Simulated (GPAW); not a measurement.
**B2H3F: molecular dynamics (part 1 of 2)**

- system: B2H3F
- method: WC/szp(dzp), scalar-relativistic datasets (GPAW 26.7.0)

The geometry comes from this level: GFN2-xTB.

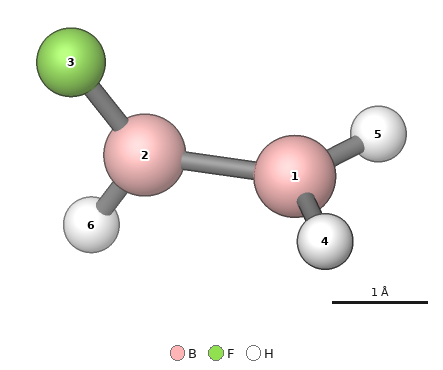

Figure 1. The input geometry (ball-and-stick view, seen at a tilt; atoms are numbered from 1 in the order of the input).

The input (B2FH3.py):
```python
import numpy as np
from ase import Atoms, units
from ase.md.velocitydistribution import MaxwellBoltzmannDistribution, Stationary, ZeroRotation
from ase.md.verlet import VelocityVerlet
from ase.units import Bohr
from gpaw import GPAW, setup_paths
from gpaw.atom.configurations import parameters
from gpaw.atom.generator import Generator

positions_bohr = np.array(
              [[ -0.781704,   0.418820,  -1.333769],
               [  0.739110,  -0.385674,   1.261392],
               [  2.458704,   1.012402,   2.421646],
               [ -0.056087,  -0.133037,  -3.349710],
               [ -2.743448,   1.440897,  -1.281518],
               [  0.383425,  -2.353427,   2.281977]])
atoms = Atoms('BBFHHH', positions=positions_bohr * Bohr)
atoms.set_cell([10.0, 10.0, 10.0])
atoms.center()

for symbol in ['B', 'F', 'H']:
    Generator(symbol, xcname='WC', scalarrel=True, nofiles=True, txt=None).run(**parameters[symbol])
setup_paths.insert(0, '.')

dft = GPAW(mode='lcao',
           xc='WC',
           h=0.22,
           symmetry='off',
           maxiter=150,
           basis='szp(dzp)',
           txt='B2FH3.txt')
atoms.calc = dft

rng = np.random.default_rng(306)
MaxwellBoltzmannDistribution(atoms, temperature_K=300, rng=rng)
Stationary(atoms)
ZeroRotation(atoms)
dyn = VelocityVerlet(atoms, timestep=0.25 * units.fs, trajectory='md.traj', logfile='-')
dyn.run(50)
```

Machine: 1 thread of AMD EPYC (Zen 5), 32 GiB of memory available, shared host.

Command:
```bash
OMP_NUM_THREADS=1 python B2FH3.py
```

Output:
```
DeprecationWarning: Use thermalize_momenta
Time[ps]      Etot[eV]     Epot[eV]     Ekin[eV]    T[K]
0.0000         -21.8701     -22.2133       0.3432   442.5
0.0003         -21.8703     -22.2463       0.3760   484.8
0.0005         -21.8705     -22.2885       0.4180   538.9
0.0007         -21.8707     -22.3366       0.4659   600.7
0.0010         -21.8709     -22.3872       0.5163   665.7
0.0013         -21.8712     -22.4365       0.5653   728.9
0.0015         -21.8714     -22.4803       0.6090   785.2
0.0018         -21.8715     -22.5160       0.6445   831.0
0.0020         -21.8714     -22.5420       0.6706   864.6
0.0022         -21.8714     -22.5581       0.6867   885.4
0.0025         -21.8714     -22.5642       0.6929   893.4
0.0028         -21.8714     -22.5606       0.6892   888.7
0.0030         -21.8714     -22.5470       0.6756   871.2
0.0032         -21.8713     -22.5239       0.6526   841.4
0.0035         -21.8711     -22.4926       0.6215   801.3
0.0037         -21.8711     -22.4552       0.5841   753.1
0.0040         -21.8709     -22.4131       0.5422   699.2
0.0043         -21.8708     -22.3687       0.4980   642.1
0.0045         -21.8706     -22.3240       0.4534   584.6
0.0047         -21.8706     -22.2807       0.4101   528.8
0.0050         -21.8705     -22.2402       0.3697   476.7
0.0052         -21.8704     -22.2037       0.3333   429.7
0.0055         -21.8704     -22.1722       0.3018   389.2
0.0057         -21.8703     -22.1465       0.2762   356.1
0.0060         -21.8703     -22.1273       0.2570   331.4
0.0063         -21.8703     -22.1150       0.2447   315.5
0.0065         -21.8703     -22.1100       0.2398   309.1
0.0067         -21.8703     -22.1127       0.2424   312.5
0.0070         -21.8703     -22.1230       0.2528   325.9
0.0072         -21.8703     -22.1410       0.2707   349.1
0.0075         -21.8703     -22.1663       0.2960   381.7
0.0077         -21.8704     -22.1985       0.3282   423.1
0.0080         -21.8704     -22.2370       0.3666   472.7
0.0082         -21.8705     -22.2810       0.4105   529.3
0.0085         -21.8706     -22.3293       0.4587   591.4
0.0087         -21.8707     -22.3804       0.5098   657.3
0.0090         -21.8708     -22.4328       0.5620   724.7
0.0092         -21.8709     -22.4847       0.6138   791.4
0.0095         -21.8710     -22.5344       0.6634   855.3
0.0097         -21.8711     -22.5801       0.7090   914.2
0.0100         -21.8712     -22.6204       0.7492   966.1
0.0102         -21.8712     -22.6541       0.7828  1009.4
0.0105         -21.8713     -22.6802       0.8089  1043.0
0.0107         -21.8714     -22.6977       0.8263  1065.5
0.0110         -21.8714     -22.7053       0.8339  1075.2
0.0112         -21.8715     -22.7023       0.8308  1071.2
0.0115         -21.8715     -22.6881       0.8167  1053.0
0.0118         -21.8715     -22.6630       0.7916  1020.7
0.0120         -21.8714     -22.6276       0.7562   975.1
0.0122         -21.8712     -22.5833       0.7121   918.2
0.0125         -21.8710     -22.5326       0.6616   853.0
```

Trajectory as extended XYZ (Å, eV, eV/Å), 51 frames, from step=0 to step=50:
```
6
Properties=species:S:1:pos:R:3:forces:R:3 step=0 time_fs=0.0 energy=-22.21327 temperature=442.5
B     4.6617    5.4631    4.5398    0.6816  -0.1808   1.0609
B     5.4665    5.0374    5.9131    0.2592   0.7872  -0.3085
F     6.3764    5.7772    6.5270    1.4519   1.6607   0.4086
H     5.0457    5.1710    3.4730    1.0423  -0.7509  -2.6920
H     3.6236    6.0039    4.5674   -2.6562   1.3241   0.1766
H     5.2782    3.9961    6.4531   -0.7284  -2.5205   0.9366
6
Properties=species:S:1:pos:R:3:forces:R:3 step=1 time_fs=0.2 energy=-22.24628 temperature=484.8
B     4.6611    5.4613    4.5397    0.4479  -0.0564   0.8987
B     5.4650    5.0387    5.9105    0.3697   0.7672  -0.1599
F     6.3773    5.7770    6.5285    1.3896   1.6378   0.3295
H     5.0473    5.1701    3.4689    0.9796  -0.7175  -2.5661
H     3.6181    6.0126    4.5676   -2.4102   1.2221   0.1654
H     5.2871    3.9979    6.4573   -0.7751  -2.5042   0.9171
6
Properties=species:S:1:pos:R:3:forces:R:3 step=2 time_fs=0.5 energy=-22.28846 temperature=538.9
B     4.6606    5.4595    4.5397    0.1986   0.0731   0.6914
B     5.4635    5.0400    5.9080    0.4776   0.7054   0.0139
F     6.3782    5.7768    6.5300    1.3251   1.6104   0.2478
H     5.0496    5.1688    3.4634    0.9047  -0.6736  -2.4026
H     3.6112    6.0220    4.5679   -2.1258   1.1017   0.1542
H     5.2954    3.9982    6.4621   -0.8086  -2.4483   0.8804
6
Properties=species:S:1:pos:R:3:forces:R:3 step=3 time_fs=0.8 energy=-22.33660 temperature=600.7
B     4.6601    5.4577    4.5397   -0.0569   0.2052   0.4460
B     5.4621    5.0414    5.9054    0.5803   0.6058   0.2082
F     6.3792    5.7767    6.5314    1.2604   1.5799   0.1661
H     5.0524    5.1670    3.4564    0.8265  -0.6156  -2.1944
H     3.6030    6.0321    4.5683   -1.8303   0.9764   0.1483
H     5.3033    3.9971    6.4674   -0.8208  -2.3541   0.8287
6
Properties=species:S:1:pos:R:3:forces:R:3 step=4 time_fs=1.0 energy=-22.38724 temperature=665.7
B     4.6596    5.4559    4.5398   -0.3114   0.3365   0.1712
B     5.4607    5.0429    5.9029    0.6795   0.4733   0.4221
F     6.3802    5.7766    6.5329    1.1958   1.5456   0.0864
H     5.0557    5.1649    3.4480    0.7310  -0.5414  -1.9389
H     3.5937    6.0427    4.5688   -1.5086   0.8428   0.1425
H     5.3107    3.9945    6.4732   -0.8085  -2.2246   0.7584
6
Properties=species:S:1:pos:R:3:forces:R:3 step=5 time_fs=1.2 energy=-22.43649 temperature=728.9
B     4.6591    5.4541    4.5398   -0.5589   0.4652  -0.1238
B     5.4593    5.0443    5.9003    0.7753   0.3143   0.6525
F     6.3813    5.7766    6.5344    1.1325   1.5082   0.0103
H     5.0595    5.1625    3.4386    0.6153  -0.4611  -1.6652
H     3.5835    6.0538    4.5694   -1.1555   0.6838   0.1345
H     5.3176    3.9906    6.4794   -0.7910  -2.0617   0.6703
6
Properties=species:S:1:pos:R:3:forces:R:3 step=6 time_fs=1.5 energy=-22.48033 temperature=785.2
B     4.6586    5.4524    4.5399   -0.7938   0.5901  -0.4305
B     5.4580    5.0458    5.8978    0.8686   0.1359   0.8948
F     6.3823    5.7766    6.5359    1.0702   1.4683  -0.0639
H     5.0636    5.1598    3.4281    0.4873  -0.3788  -1.3831
H     3.5727    6.0654    4.5701   -0.7907   0.4747   0.1161
H     5.3240    3.9855    6.4861   -0.7679  -1.8849   0.5717
6
Properties=species:S:1:pos:R:3:forces:R:3 step=7 time_fs=1.8 energy=-22.51599 temperature=831.0
B     4.6580    5.4507    4.5399   -1.0121   0.7102  -0.7409
B     5.4567    5.0473    5.8954    0.9608  -0.0561   1.1451
F     6.3835    5.7766    6.5374    1.0059   1.4256  -0.1387
H     5.0680    5.1568    3.4168    0.3635  -0.2984  -1.1362
H     3.5613    6.0772    4.5708   -0.4479   0.2506   0.1000
H     5.3300    3.9793    6.4931   -0.7346  -1.6919   0.4597
6
Properties=species:S:1:pos:R:3:forces:R:3 step=8 time_fs=2.0 energy=-22.54202 temperature=864.6
B     4.6573    5.4490    4.5399   -1.2104   0.8243  -1.0484
B     5.4555    5.0488    5.8930    1.0531  -0.2548   1.3974
F     6.3846    5.7768    6.5388    0.9377   1.3801  -0.2124
H     5.0726    5.1537    3.4048    0.2435  -0.2246  -0.9166
H     3.5497    6.0892    4.5716   -0.1520   0.0256   0.0930
H     5.3356    3.9720    6.5003   -0.6986  -1.4874   0.3321
6
Properties=species:S:1:pos:R:3:forces:R:3 step=9 time_fs=2.2 energy=-22.55807 temperature=885.4
B     4.6566    5.4474    4.5398   -1.3870   0.9311  -1.3483
B     5.4543    5.0503    5.8907    1.1452  -0.4567   1.6463
F     6.3858    5.7769    6.5403    0.8658   1.3323  -0.2829
H     5.0773    5.1504    3.3923    0.1239  -0.1501  -0.6835
H     3.5380    6.1012    4.5725    0.0733  -0.1629   0.0741
H     5.3407    3.9639    6.5078   -0.6674  -1.2780   0.1900
6
Properties=species:S:1:pos:R:3:forces:R:3 step=10 time_fs=2.5 energy=-22.56425 temperature=893.4
B     4.6558    5.4458    4.5397   -1.5418   1.0304  -1.6355
B     5.4533    5.0517    5.8885    1.2361  -0.6565   1.8885
F     6.3870    5.7771    6.5418    0.7915   1.2829  -0.3492
H     5.0822    5.1471    3.3793    0.0138  -0.0809  -0.4354
H     3.5263    6.1131    4.5733    0.2571  -0.3041   0.0472
H     5.3454    3.9550    6.5154   -0.6343  -1.0723   0.0461
6
Properties=species:S:1:pos:R:3:forces:R:3 step=11 time_fs=2.8 energy=-22.56065 temperature=888.7
B     4.6549    5.4443    4.5395   -1.6758   1.1227  -1.9053
B     5.4522    5.0531    5.8865    1.3249  -0.8488   2.1197
F     6.3882    5.7773    6.5432    0.7179   1.2328  -0.4108
H     5.0870    5.1437    3.3661   -0.0903  -0.0158  -0.1526
H     3.5148    6.1248    4.5743    0.4290  -0.4159   0.0416
H     5.3497    3.9454    6.5230   -0.5954  -0.8652  -0.1096
6
Properties=species:S:1:pos:R:3:forces:R:3 step=12 time_fs=3.0 energy=-22.54704 temperature=871.2
B     4.6539    5.4428    4.5391   -1.7903   1.2077  -2.1546
B     5.4513    5.0545    5.8845    1.4109  -1.0304   2.3385
F     6.3895    5.7776    6.5446    0.6484   1.1834  -0.4657
H     5.0918    5.1403    3.3528   -0.1782   0.0410   0.1514
H     3.5036    6.1363    4.5752    0.5929  -0.5150   0.0249
H     5.3537    3.9354    6.5305   -0.5617  -0.6394  -0.2613
6
Properties=species:S:1:pos:R:3:forces:R:3 step=13 time_fs=3.2 energy=-22.52387 temperature=841.4
B     4.6529    5.4414    4.5387   -1.8861   1.2842  -2.3806
B     5.4504    5.0558    5.8826    1.4924  -1.1982   2.5412
F     6.3907    5.7779    6.5461    0.5823   1.1346  -0.5159
H     5.0965    5.1369    3.3396   -0.2519   0.0846   0.4244
H     3.4927    6.1475    4.5762    0.7478  -0.5974   0.0252
H     5.3574    3.9249    6.5379   -0.5409  -0.3960  -0.4199
6
Properties=species:S:1:pos:R:3:forces:R:3 step=14 time_fs=3.5 energy=-22.49258 temperature=801.3
B     4.6517    5.4401    4.5381   -1.9645   1.3520  -2.5822
B     5.4496    5.0570    5.8809    1.5681  -1.3506   2.7260
F     6.3920    5.7783    6.5475    0.5193   1.0857  -0.5630
H     5.1010    5.1336    3.3267   -0.3089   0.1200   0.6306
H     3.4822    6.1583    4.5771    0.9077  -0.6717   0.0221
H     5.3607    3.9142    6.5450   -0.5245  -0.1519  -0.5589
6
Properties=species:S:1:pos:R:3:forces:R:3 step=15 time_fs=3.8 energy=-22.45516 temperature=753.1
B     4.6504    5.4389    4.5373   -2.0268   1.4108  -2.7581
B     5.4489    5.0582    5.8794    1.6373  -1.4862   2.8904
F     6.3933    5.7787    6.5489    0.4573   1.0369  -0.6087
H     5.1054    5.1303    3.3141   -0.3640   0.1530   0.7872
H     3.4723    6.1687    4.5781    1.0742  -0.7689   0.0075
H     5.3637    3.9035    6.5518   -0.5130   0.0612  -0.6845
6
Properties=species:S:1:pos:R:3:forces:R:3 step=16 time_fs=4.0 energy=-22.41314 temperature=699.2
B     4.6490    5.4377    4.5365   -2.0744   1.4605  -2.9085
B     5.4483    5.0592    5.8780    1.6999  -1.6045   3.0334
F     6.3947    5.7791    6.5502    0.3968   0.9888  -0.6517
H     5.1095    5.1272    3.3020   -0.4190   0.1812   0.9121
H     3.4630    6.1786    4.5791    1.2242  -0.8841  -0.0213
H     5.3664    3.8927    6.5582   -0.5073   0.2382  -0.7889
6
Properties=species:S:1:pos:R:3:forces:R:3 step=17 time_fs=4.2 energy=-22.36873 temperature=642.1
B     4.6475    5.4367    4.5354   -2.1083   1.5006  -3.0343
B     5.4478    5.0602    5.8768    1.7558  -1.7067   3.1555
F     6.3960    5.7796    6.5516    0.3390   0.9413  -0.6913
H     5.1134    5.1241    3.2905   -0.4689   0.2073   1.0208
H     3.4545    6.1881    4.5801    1.3567  -0.9987  -0.0353
H     5.3688    3.8821    6.5641   -0.5022   0.3763  -0.8769
6
Properties=species:S:1:pos:R:3:forces:R:3 step=18 time_fs=4.5 energy=-22.32400 temperature=584.6
B     4.6458    5.4357    4.5342   -2.1294   1.5313  -3.1365
B     5.4474    5.0611    5.8757    1.8046  -1.7934   3.2567
F     6.3973    5.7800    6.5529    0.2818   0.8931  -0.7295
H     5.1170    5.1212    3.2795   -0.5135   0.2242   1.1167
H     3.4468    6.1969    4.5811    1.4637  -1.1004  -0.0393
H     5.3709    3.8717    6.5695   -0.5032   0.4835  -0.9425
6
Properties=species:S:1:pos:R:3:forces:R:3 step=19 time_fs=4.8 energy=-22.28069 temperature=528.8
B     4.6441    5.4348    4.5328   -2.1375   1.5548  -3.2152
B     5.4470    5.0619    5.8748    1.8454  -1.8658   3.3371
F     6.3987    5.7805    6.5542    0.2251   0.8440  -0.7672
H     5.1203    5.1184    3.2692   -0.5516   0.2397   1.2111
H     3.4399    6.2050    4.5820    1.5509  -1.1962  -0.0385
H     5.3727    3.8617    6.5743   -0.4958   0.5786  -0.9966
6
Properties=species:S:1:pos:R:3:forces:R:3 step=20 time_fs=5.0 energy=-22.24015 temperature=476.7
B     4.6422    5.4339    4.5312   -2.1316   1.5726  -3.2700
B     5.4468    5.0626    5.8742    1.8775  -1.9248   3.3969
F     6.4000    5.7811    6.5555    0.1718   0.7945  -0.8035
H     5.1232    5.1157    3.2597   -0.5871   0.2545   1.3116
H     3.4340    6.2125    4.5829    1.6090  -1.2667  -0.0462
H     5.3742    3.8519    6.5786   -0.4846   0.6665  -1.0457
6
Properties=species:S:1:pos:R:3:forces:R:3 step=21 time_fs=5.2 energy=-22.20368 temperature=429.7
B     4.6402    5.4332    4.5294   -2.1110   1.5852  -3.3001
B     5.4467    5.0632    5.8737    1.9008  -1.9715   3.4365
F     6.4014    5.7816    6.5567    0.1216   0.7455  -0.8387
H     5.1258    5.1132    3.2509   -0.6178   0.2655   1.4159
H     3.4291    6.2192    4.5838    1.6411  -1.3122  -0.0629
H     5.3754    3.8426    6.5822   -0.4771   0.7453  -1.0911
6
Properties=species:S:1:pos:R:3:forces:R:3 step=22 time_fs=5.5 energy=-22.17222 temperature=389.2
B     4.6381    5.4326    4.5275   -2.0758   1.5929  -3.3052
B     5.4467    5.0636    5.8734    1.9152  -2.0069   3.4565
F     6.4028    5.7822    6.5579    0.0755   0.6980  -0.8706
H     5.1281    5.1109    3.2430   -0.6495   0.2753   1.5197
H     3.4251    6.2251    4.5846    1.6601  -1.3399  -0.0779
H     5.3763    3.8337    6.5851   -0.4692   0.8262  -1.1306
6
Properties=species:S:1:pos:R:3:forces:R:3 step=23 time_fs=5.8 energy=-22.14655 temperature=356.1
B     4.6359    5.4320    4.5254   -2.0284   1.5961  -3.2881
B     5.4468    5.0640    5.8733    1.9206  -2.0327   3.4581
F     6.4042    5.7828    6.5591    0.0338   0.6519  -0.8976
H     5.1299    5.1087    3.2360   -0.6728   0.2814   1.6055
H     3.4221    6.2302    4.5854    1.6681  -1.3494  -0.0902
H     5.3769    3.8253    6.5874   -0.4554   0.9224  -1.1576
6
Properties=species:S:1:pos:R:3:forces:R:3 step=24 time_fs=6.0 energy=-22.12731 temperature=331.4
B     4.6335    5.4315    4.5231   -1.9684   1.5951  -3.2508
B     5.4470    5.0643    5.8734    1.9172  -2.0489   3.4420
F     6.4055    5.7835    6.5603   -0.0056   0.6070  -0.9208
H     5.1314    5.1067    3.2300   -0.6947   0.2849   1.6747
H     3.4201    6.2345    4.5862    1.6710  -1.3558  -0.1036
H     5.3773    3.8174    6.5890   -0.4380   1.0142  -1.1771
```

The GPAW run behind this (6 atoms in its input) took 67 s (wall time) on one thread of AMD EPYC 9R45 (Zen 5). The machine was shared, so the time is rough.
